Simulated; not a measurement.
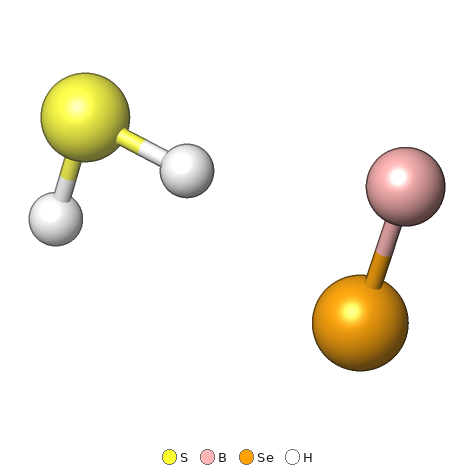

Figure made from data computed with an electronic-structure code.

A ball-and-stick model of a molecule. Every bond is drawn as one stick, whatever its order.

Charge −1, singlet.

What does the picture show?

Formula BH₂SSe⁻. Judged by distances it falls into 2 fragments: H2S, BSe. The point group is Cs. All atoms lie on one plane. Coordination: 1 S bent.

Time and hardware: the PBE0-D4/def2-TZVPD run behind this (5 atoms in its input) took 90 s of wall time on 2 threads of Arm Neoverse V2. The host was shared, and the program was a development build.
